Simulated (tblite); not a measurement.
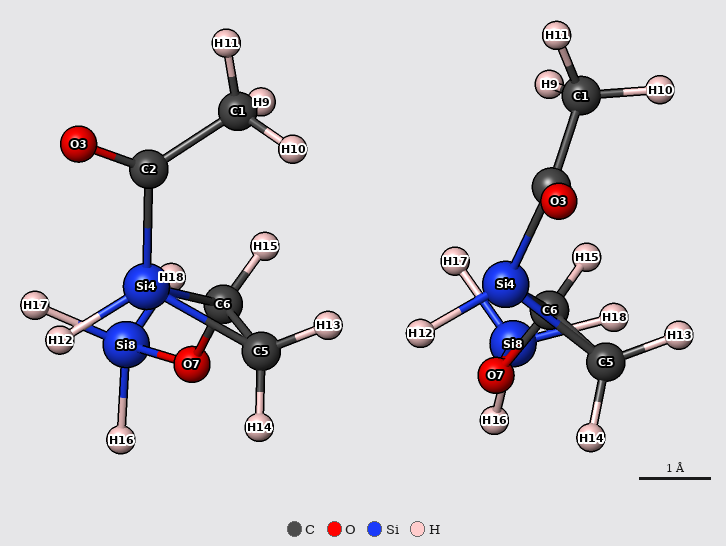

Two geometries of C₄H₁₀O₂Si₂, drawn at one scale. One is the start of a relaxation, the other its converged end. Style: ball-and-stick. Shown from a free direction.

These are results of tblite 0.8.0, GFN2-xTB geometry optimisation, gas phase, not measurements. 

Question: Which one is relaxed?

Answer: The left one is the relaxed one. After 223 geometry steps the energy has fallen by 1.024 eV. O3 moves most after the best rigid fit: 2.07 Å. By element the largest moves are O 2.07 Å, H 1.47 Å, C 0.69 Å, Si 0.34 Å. Some distances before and after: O7–Si8 1.721 → 1.619 Å, Si4–C6 1.838 → 1.912 Å, C2–Si4 1.829 → 1.896 Å, C6–O7 1.419 → 1.380 Å. Bond angles that change, for instance: C6–O7–Si8 105.7° → 130.5°, O7–Si8–H16 113.1° → 99.1°, H13–C5–H14 120.7° → 112.0°. Among other motions, torsion angles change about C6–O7 by about 60°, C2–Si4 by about 60°, C1–C2 by about 35°. Cost: 2 s on 1 thread of Arm Neoverse V1, with other jobs on the host.
